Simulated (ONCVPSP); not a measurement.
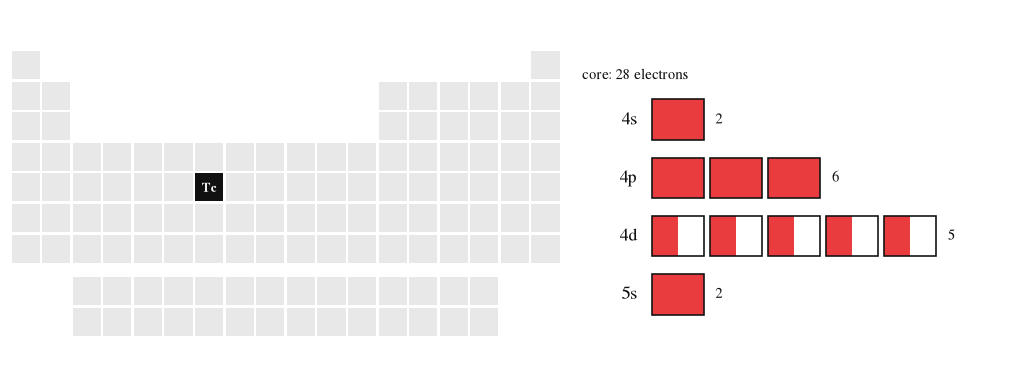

Figure 1. Left, the place of technetium in the periodic table; right, the valence shells of the reference configuration: a box for each of the 2l + 1 orbitals, shaded by the share of the shell that is filled, with the electron count at the right. The shells are those of the unaltered input.

## Pseudopotential generation for Tc

- system: technetium (Tc, Z = 43), core [Ar] 3d10, reference valence 4s2 4p6 4d5 5s2, valence charge 15. (This line and the method describe the unaltered input from which the odd one was made.)
- method: ONCV potential, PW91, scalar-relativistic, made with ONCVPSP 4.0.1

**Input**
```
# ATOM AND REFERENCE CONFIGURATION
# atsym  z   nc   nv     iexc    psfile
  Tc 43.00    6    4  -109134      upf
#
#   n    l    f
    1    0    2.00
    2    0    2.00
    2    1    6.00
    3    0    2.00
    3    1    6.00
    3    2   10.00
    4    0    2.00
    4    1    6.00
    4    2    5.00
    5    0    2.00
#
# PSEUDOPOTENTIAL AND OPTIMIZATION
# lmax
    2
#
#   l,   rc,      ep,       ncon, nbas, qcut
    0    1.70    0.00    5    9    5.50
    1    1.70    0.00    4    7    9.60
    2    1.70    0.00    6    9    8.70
#
# LOCAL POTENTIAL
# lloc, lpopt,  rc(5),   dvloc0
    2    5    1.70    0.00
#
# VANDERBILT-KLEINMAN-BYLANDER PROJECTORs
# l, nproj, debl
    0    2    3.70
    1    2    1.80
    2    0    2.40
#
# MODEL CORE CHARGE
# icmod, fcfact, rcfact
    2    0.70    0.95
#
# LOG DERIVATIVE ANALYSIS
# epsh1, epsh2, depsh
   -4.00    5.00    0.02
#
# OUTPUT GRID
# rlmax, drl
    6.00    0.01
#
# TEST CONFIGURATIONS
# ncnf
    4
# nvcnf
#   n    l    f
    4
    4    0    2.00
    4    1    6.00
    4    2    5.00
    5    0    1.00
#
    4
    4    0    2.00
    4    1    6.00
    4    2    5.00
    5    0    0.00
#
    4
    4    0    2.00
    4    1    6.00
    4    2    4.00
    5    0    0.00
#
    4
    4    0    1.00
    4    1    6.00
    4    2    5.00
    5    0    2.00
#
```

Launched with:
```bash
oncvpsp.x < Tc.dat > Tc.out
```

**Output (extracts)**
```
ONCVPSP  (Optimized Norm-Conservinng Vanderbilt PSeudopotential)
scalar-relativistic version 4.0.1

ONCVPSP  (Optimized Norm-Conservinng Vanderbilt PSeudopotential)
scalar-relativistic version 4.0.1 03/01/2019

While it is not required under the terms of the GNU GPL, it is
suggested that you cite D. R. Hamann, Phys. Rev. B 88, 085117 (2013)
in any publication utilizing these pseudopotentials.

test_data: must have 3 <= ncon <= 5, l=   2
ERROR: test_data found   1 ERROR; stopping
```

**Outcome**

```tsv
quantity	value
outcome	refused by the program
hardware	1 CPU thread, shared host
```

**Diagnosis**

One thing in this input was made wrong on purpose: ncon of l = 2 set to 6. The generator stopped with the message “test_data: must have 3 <= ncon <= 5, l= 2”.

The ONCVPSP run behind this lasted 0.01 s of wall time on one thread (processor not recorded).
